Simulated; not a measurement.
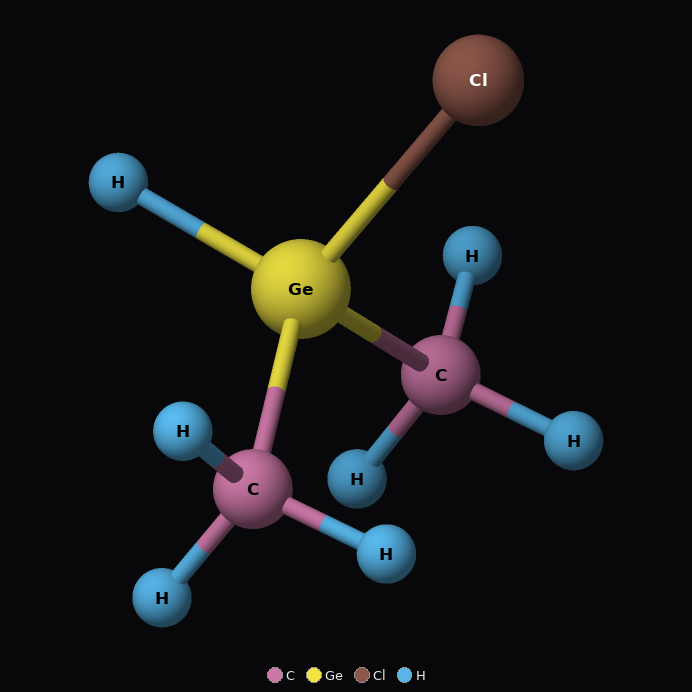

The structure as it stands in the input.

Input:

```yaml
crystal:
  periodic: [false, false, false]
  atoms:
    - {symbol: C, position_ang: [-0.978708, 1.330943, -0.154887]}
    - {symbol: Ge, position_ang: [-0.433930, -0.532593, -0.095817]}
    - {symbol: C, position_ang: [1.410764, -0.776159, 0.461690]}
    - {symbol: Cl, position_ang: [-0.577263, -1.289602, -2.127890]}
    - {symbol: H, position_ang: [-0.308869, 1.891142, -0.808164]}
    - {symbol: H, position_ang: [-0.941298, 1.763991, 0.846832]}
    - {symbol: H, position_ang: [-1.995774, 1.413322, -0.537949]}
    - {symbol: H, position_ang: [-1.406169, -1.393093, 0.731733]}
    - {symbol: H, position_ang: [2.072641, -0.207080, -0.192023]}
    - {symbol: H, position_ang: [1.540774, -0.427634, 1.488339]}
    - {symbol: H, position_ang: [1.683334, -1.830137, 0.408937]}
basis:
  gaussian: {orbitals: "6-31G*"}
hamiltonian: {xc: {name: PBE}, dispersion: d3bjatm}
md: {timestep: 0.5 fs, n_steps: 50, ensemble: nvt_nose_hoover, temperature: 1000, initial_velocities: maxwell_boltzmann, seed: 997}
```

Command:

```sh
dft run in.yaml --threads 4 --pin off --events-out ev --progress --plain --max-ram 10444MiB
```

Output (its end):

```
mean field -71205.35411583 eV, -2616.7484990344 hartree, gradient 2.0e-5 eV, S^2 0.000000; 1 other end points of the search recorded, 0 dependent functions left out
the calculation of the forces begins
reference -71205.35414768 eV, -2616.7485002048 hartree; 34, 34 occupied and 64, 64 virtual orbitals, 1236 factors
md step    50: t =    25.00 fs  T =   793.1 K  F+E_penalty+E_count = -71205.58295290 eV  E_kin = 0.922650 eV  conserved = -71204.67879019 eV  (27 SCF iters)
Total energy: -71205.58298475 eV, -2616.7569098120 hartree
Atom 0 at    -1.023397     1.368173    -0.140769 Å, force     1.429577    -1.105916    -0.015311 eV/Å
Atom 1 at    -0.408814    -0.535066    -0.113911 Å, force     0.012667    -0.139294     0.658106 eV/Å
Atom 2 at     1.441818    -0.788136     0.556104 Å, force     0.298560    -1.104220    -0.895244 eV/Å
Atom 3 at    -0.621039    -1.285498    -2.137892 Å, force     0.053488    -0.203338    -0.548644 eV/Å
Atom 4 at    -0.245380     2.008804    -0.617391 Å, force    -0.268436    -0.075325     0.791990 eV/Å
Atom 5 at    -1.340794     1.541515     0.883020 Å, force     0.311000     0.766624     0.483234 eV/Å
Atom 6 at    -1.887315     1.415798    -0.746178 Å, force    -1.374013    -0.022749    -1.013578 eV/Å
Atom 7 at    -1.314284    -1.510702     0.741675 Å, force    -0.025808     0.385979    -0.170162 eV/Å
Atom 8 at     2.170285    -0.529615    -0.266958 Å, force    -0.435100     0.065321     0.849430 eV/Å
Atom 9 at     1.488800    -0.122270     1.418628 Å, force     0.469855     0.272827     0.236975 eV/Å
Atom 10 at     1.665667    -1.860062     0.887177 Å, force    -0.471791     1.160089    -0.376795 eV/Å
Dipole moment:     0.136927     0.335772     0.473094 e Å
```

The run converged.

Timing: the run behind this (11 atoms in its input) took 49 s (wall time) on 4 threads of Arm Neoverse V2. The host was shared with other jobs. The program was a development build.
